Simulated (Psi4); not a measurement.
**One shape, several levels: doublet MgHF+**

Wanted: a comparison of 6 runs (UB3LYP/6-31G*, U-wB97X-V/def2-TZVPPD, UDSD-PBEP86/def2-TZVPPD, UHSE06/def2-TZVPPD, UMP3/def2-TZVPPD) of doublet MgHF+. 

The results are computed with Psi4 1.11.

6 further runs of the same task are left out: 5 that didn't finish, 1 set aside as unsound or not needed.

## Step 1: Starting point

The species is MgHF+ (3 atoms), meant as a doublet with charge +1. SMILES of the parent species: `[F][MgH]`. The shape is that of a PBE0-D4/def2-TZVP optimisation. That shape belongs to the parent species and isn't relaxed for this state.

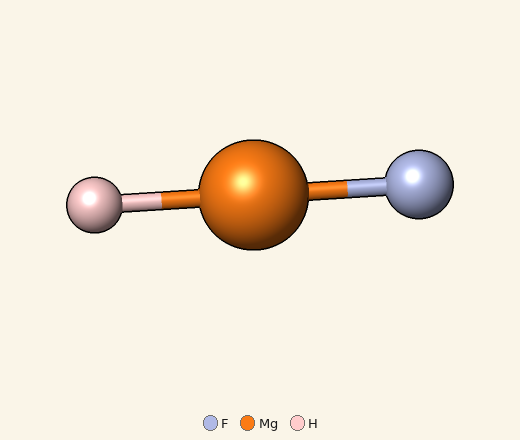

Viewed from a chosen angle; fluorine light blue, magnesium orange, hydrogen pink.

## Step 2: A single-point energy at UB3LYP/6-31G(d) (spherical functions) (run 1)

Input file fhmg.dat:

```
memory 1600 mb

molecule system {
  1 2
  F     -2.60517644     1.49704104    -1.27575411
  Mg     0.02740103    -0.06122713     0.00831479
  H      2.55717739    -1.55864611     1.24230595
  units bohr
  symmetry c1
}

set globals {
  basis                6-31G*
  reference            uks
  puream               true
  e_convergence        1e-09
  d_convergence        1e-08
  scf_type             pk
  dft_radial_points    99
  dft_spherical_points 590
  maxiter              200
}

e_tot, wfn = energy('b3lyp', return_wfn=True)
oeprop(wfn, 'QUADRUPOLE', 'DIPOLE', 'LOWDIN_CHARGES', title='B3LYP')
print_variables()
```

Command:

```console
psi4 -i fhmg.dat -o fhmg.out -n 1
```

fhmg.out:

```text
[...]
  Running in c1 symmetry.
[...]
  Nuclear repulsion =   37.699329835983306
[...]
  Multiplicity = 2
[...]
  Nalpha       = 11
  Nbeta        = 10
[...]
    Number of basis functions: 34
[...]
   @UKS iter   1:  -300.02527366396282   -7.56411e-02   1.64363e-02 ADIIS/DIIS
[...]
   @UKS iter  14:  -300.16311605191868   -5.11591e-13   5.55822e-09 DIIS
[...]
   @S^2 Observed:                7.615340278E-01
[...]
  @UKS Final Energy:  -300.16311605191868
   => Energetics <=
    Nuclear Repulsion Energy =             37.6993298359833062
    One-Electron Energy =                -489.1216988438949897
    Two-Electron Energy =                 173.1426582676268424
    DFT Exchange-Correlation Energy =     -21.8834053116338012
    Empirical Dispersion Energy =           0.0000000000000000
    VV10 Nonlocal Energy =                  0.0000000000000000
    Total Energy =                       -300.1631160519186210
[...]
 Multipole Moments:
 ------------------------------------------------------------------------------------
     Multipole            Electronic (a.u.)      Nuclear  (a.u.)        Total (a.u.)
 ------------------------------------------------------------------------------------
 L = 1.  Multiply by 2.5417464519 to convert [e a0] to [Debye]
 Dipole X            :          0.0000002           -0.0000002           -0.0000000
 Dipole Y            :         -0.0000340            0.0000295           -0.0000045
 Dipole Z            :         -0.2293984            3.2438015            3.0144031
 Magnitude           :                                                    3.0144031
 L = 2.  Multiply by 1.3450342976 to convert [e a0^2] to [Debye ang]
 Quadrupole XX       :         -7.6451141            0.0000000           -7.6451141
 Quadrupole XY       :          0.0000000           -0.0000000            0.0000000
[...]
```

Wall time 9.9 s (1 thread of Intel Xeon Platinum 8259CL at 2.50GHz (Skylake/Cascade Lake), shared host); peak memory 0.36 GiB.

## Step 3: Energy and gradient at UB3LYP/6-31G(d) (Cartesian functions) (run 2)

Input file calc.in:

```
memory 1600 mb

molecule {
  1 2
  F     -2.60517644     1.49704104    -1.27575411
  Mg     0.02740103    -0.06122713     0.00831479
  H      2.55717739    -1.55864611     1.24230595
  units au
  symmetry c1
  no_reorient
  no_com
}

set reference uks
set puream false
set e_convergence 1e-09
set d_convergence 1e-08
set scf_type pk
set dft_radial_points 99
set dft_spherical_points 590
set maxiter 200

energy_value, wavefunction = gradient('b3lyp/6-31G*', return_wfn=True)
oeprop(wavefunction, 'MULLIKEN_CHARGES', 'QUADRUPOLE', 'DIPOLE')
print_variables()
```

Command:

```console
psi4 calc.in calc.out -n 1
```

calc.out:

```text
[...]
  Running in c1 symmetry.
[...]
  Nuclear repulsion =   37.699329835983299
[...]
  Multiplicity = 2
[...]
  Nalpha       = 11
  Nbeta        = 10
[...]
    Number of basis functions: 36
[...]
   @UKS iter   1:  -300.02965005825888   -8.46664e-02   1.54967e-02 ADIIS/DIIS
[...]
   @UKS iter  14:  -300.16626888782019   -6.25278e-13   7.43042e-09 DIIS
[...]
   @S^2 Observed:                7.616143531E-01
[...]
  @UKS Final Energy:  -300.16626888782019
   => Energetics <=
    Nuclear Repulsion Energy =             37.6993298359832991
    One-Electron Energy =                -489.1490986950797719
    Two-Electron Energy =                 173.1600114051015566
    DFT Exchange-Correlation Energy =     -21.8765114338252609
    Empirical Dispersion Energy =           0.0000000000000000
    VV10 Nonlocal Energy =                  0.0000000000000000
    Total Energy =                       -300.1662688878201948
[...]
  -Total Gradient:
     Atom            X                  Y                   Z
    ------   -----------------  -----------------  -----------------
       1       -0.007374754334     0.004365244468    -0.003597088901
       2        0.036121277746    -0.021380815459     0.017619239582
       3       -0.028736444838     0.017009605317    -0.014017235704
[...]
```

It took 11 s on 1 thread of Intel Xeon Platinum 8259CL at 2.50GHz (Skylake/Cascade Lake), shared host; peak memory 0.37 GiB.

Runs 3 to 5 aren't shown in full; the table further down has their settings and results.

## Step 4: A single-point energy at UMP3/def2-TZVPPD (run 6)

Input file fhmg_ase.py:

```python
import numpy as np
from ase.calculators.psi4 import Psi4
from ase import Atoms

mol = Atoms(['F', 'Mg', 'H'], positions=[
    [-1.378600, 0.792200, -0.675100],
    [0.014500, -0.032400, 0.004400],
    [1.353200, -0.824800, 0.657400],
])
calc = Psi4(atoms=mol, method='mp3', basis='def2-TZVPPD', memory='1600MB', num_threads=1, charge=1, multiplicity=2, label='psi4-calc', reference='uhf')
calc.psi4.set_options({'puream': True, 'e_convergence': 1e-09, 'd_convergence': 1e-08, 'scf_type': 'pk', 'num_frozen_docc': 2, 'maxiter': 200, 'mp_type': 'conv'})
mol.calc = calc

print(f'energy: {mol.get_potential_energy():.6f} eV')
```

Command:

```console
python fhmg_ase.py
```

psi4-calc.dat:

```text
[...]
  Running in c1 symmetry.
[...]
  Nuclear repulsion =   37.699329891020298
[...]
  Multiplicity = 2
[...]
  Nalpha       = 11
  Nbeta        = 10
[...]
    Number of basis functions: 92
[...]
   @UHF iter   1:  -299.23704587978659   -5.03955e-01   5.61134e-03 ADIIS/DIIS
[...]
   @UHF iter  12:  -299.35438062130731   -1.81899e-12   3.16024e-09 DIIS
[...]
   @S^2 Observed:                7.502224844E-01
[...]
  @UHF Final Energy:  -299.35438062130731
   => Energetics <=
    Nuclear Repulsion Energy =             37.6993298910202981
    One-Electron Energy =                -489.9478615505032622
    Two-Electron Energy =                 152.8941510381756643
    Total Energy =                       -299.3543806213073140
  UHF NO Occupations:
  HONO-2 :    9  A 1.9999973
  HONO-1 :   10  A 1.9998935
[...]
 Multipole Moments:
 ------------------------------------------------------------------------------------
     Multipole            Electronic (a.u.)      Nuclear  (a.u.)        Total (a.u.)
 ------------------------------------------------------------------------------------
 L = 1.  Multiply by 2.5417464519 to convert [e a0] to [Debye]
 Dipole X            :          0.7531327            2.5738870            3.3270196
 Dipole Y            :         -0.4457920           -1.5235285           -1.9693206
 Dipole Z            :          0.3673223            1.2554740            1.6227963
 Magnitude           :                                                    4.1929406
[...]
	SCS-MP2 Total Energy (a.u.)        :  -299.78035410347178
	SOS-MP2 Total Energy (a.u.)        :  -299.77289588133038
[...]
	SOS-PI-MP2 Total Energy (a.u.)     :  -299.80508936287060
[...]
	MP2 Total Energy (a.u.)            :  -299.79527054775463
[...]
	SCS-MP3 Total Energy (a.u.)        :  -299.77968907319109
[...]
	MP3 Total Energy (a.u.)            :  -299.79261042663177
[...]
```

Standard output:

```text
energy: -8157.772450 eV
```

It took 21 s on 1 thread of Intel Xeon Platinum 8259CL at 2.50GHz (Skylake/Cascade Lake), shared host; peak memory 0.92 GiB.

## Step 5: Overview of the runs

```
run                                                      level      task  Cartesian functions  energy (Eh)  HOMO energy (eV)  LUMO energy (eV)   ⟨S²⟩  wall time
  1                        UB3LYP/6-31G* (spherical functions)    energy                   no  -300.163116            -15.79            -14.01  0.762      9.9 s
  2                        UB3LYP/6-31G* (Cartesian functions)  gradient                  yes  -300.166269            -15.77            -13.97  0.762       11 s
  3                                      U-wB97X-V/def2-TZVPPD    energy                   no  -300.136749            -17.85            -11.14  0.753       45 s
  4  UDSD-PBEP86/def2-TZVPPD (density fitting for correlation)    energy                   no  -299.904030            -18.31            -10.98  0.751       13 s
  5                                         UHSE06/def2-TZVPPD  gradient                   no  -300.031909            -15.21            -13.61  0.756       38 s
  6                                           UMP3/def2-TZVPPD    energy                   no  -299.792610            -20.06             -9.35  0.750       21 s
```

## Step 6: Summary of results

| quantity | value |
| --- | --- |
| run 6: total energy | -299.79261 Eh |
| run 6: HOMO energy (Hartree–Fock orbitals) (highest over α and β) | -20.06 eV |
| run 6: LUMO energy (Hartree–Fock orbitals) (lowest over α and β) | -9.35 eV |
| run 6: correlation energy (2 core orbitals frozen) | -438.2 mEh |
| run 6: ⟨S²⟩ of the reference determinant | 0.750 |

**Reading.** Totals of different functionals can't be ranked against each other. All runs together took 2.3 min, the longest 45 s.
